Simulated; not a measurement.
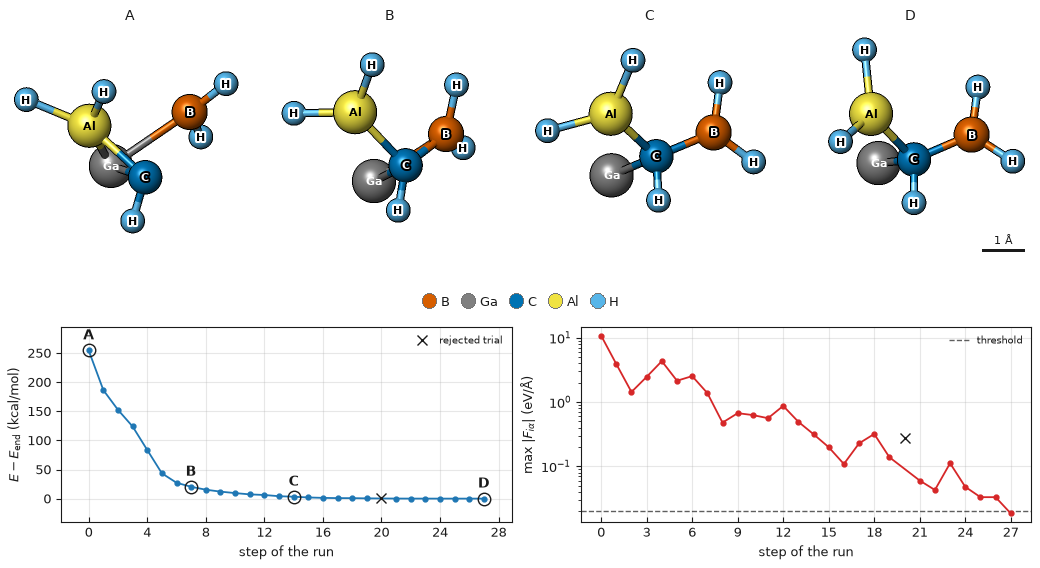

Frames of a relaxation of CH$_{5}$AlBGa, marked on the history of the run. A ball-and-stick model, seen at a tilt.

The run was meant to prepare an end point of a later path (hydrogen shift) calculation, from a guessed geometry; whether the relaxed structure still is that end point isn't judged here.

Method: RHF/def2-SVP. Settings: no spin polarisation; force threshold 0.02 eV/Å; at most 50 steps.

Question: What happens along the run?

Answer: Over 26 accepted moves (27 points after the start) the energy falls by 254.4 kcal/mol. The largest force component goes from 11 to 0.019 eV/Å. The line search rejected the trial step at point 20 of the run, counted from 0. The atom that moves furthest after the best rigid fit is an H atom (2.09 Å). Largest moves by element: H 2.09 Å, C 1.30 Å, Ga 0.99 Å, B 0.70 Å, Al 0.58 Å. Near-neighbour distances that change, for instance: Al–Ga 2.005 → 3.342 Å, B–C 2.606 → 1.530 Å, B–Ga 2.346 → 2.941 Å, C–Ga 2.314 → 2.081 Å. New bonds form: B–C (2.61 → 1.53 Å). Bonds break: Al–Ga (2.01 → 3.34 Å). Among the angles between lasting bonds that change: Ga–C–Al 55.8° → 112.0°, C–Al–H 153.1° → 119.8°, H–Al–H 87.4° → 119.5°. The run took 41 s on 2 threads of Intel(R) Xeon(R) Platinum 8488C (Sapphire Rapids) (shared host), peak memory 0.29 GiB. From step 0 to 7: an H atom moves most (0.77 Å), energy −234.1 kcal/mol. From step 7 to 14: an H atom moves most (1.25 Å), energy −17.0 kcal/mol. From step 14 to 27: an H atom moves most (1.22 Å), energy −3.28 kcal/mol.

| step | E − E(0), kcal/mol | largest force component, eV/Å | note |
| --- | --- | --- | --- |
| 0 | 0.00 | 10.8200 |  |
| 1 | -68.06 | 3.9102 |  |
| 2 | -101.95 | 1.4382 |  |
| 3 | -130.54 | 2.4728 |  |
| 4 | -170.90 | 4.3394 |  |
| 5 | -210.96 | 2.1509 |  |
| 6 | -227.14 | 2.5391 |  |
| 7 | -234.08 | 1.3834 |  |
| 8 | -239.06 | 0.4801 |  |
| 9 | -242.37 | 0.6733 |  |
| 10 | -244.88 | 0.6290 |  |
| 11 | -247.09 | 0.5623 |  |
| 12 | -248.14 | 0.8738 |  |
| 13 | -250.24 | 0.4941 |  |
| 14 | -251.10 | 0.3169 |  |
| 15 | -252.36 | 0.1991 |  |
| 16 | -253.09 | 0.1090 |  |
| 17 | -253.51 | 0.2284 |  |
| 18 | -253.58 | 0.3197 |  |
| 19 | -253.94 | 0.1389 |  |
| 20 | -253.63 | 0.2749 | rejected |
| 21 | -254.26 | 0.0603 |  |
| 22 | -254.34 | 0.0430 |  |
| 23 | -254.35 | 0.1121 |  |
| 24 | -254.37 | 0.0482 |  |
| 25 | -254.37 | 0.0332 |  |
| 26 | -254.38 | 0.0332 |  |
| 27 | -254.38 | 0.0186 |  |
